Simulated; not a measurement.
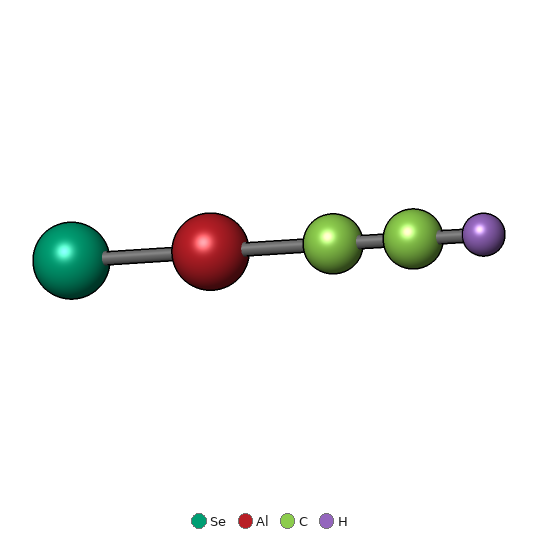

The geometry was computed by an optimisation with PBE-D4/def2-SVP. No frequency run is at hand to confirm it as a minimum. Level of theory: RKS PBE-D4/def2-SVP.

Computed properties:

The species is C₂HAlSe.
- dipole moment: 4.13 D

Cost: the run behind this (5 atoms in its input) needed 12 s (wall time) on 2 threads of Intel Xeon Platinum 8559C. The host was shared with other jobs. The program was a development build.
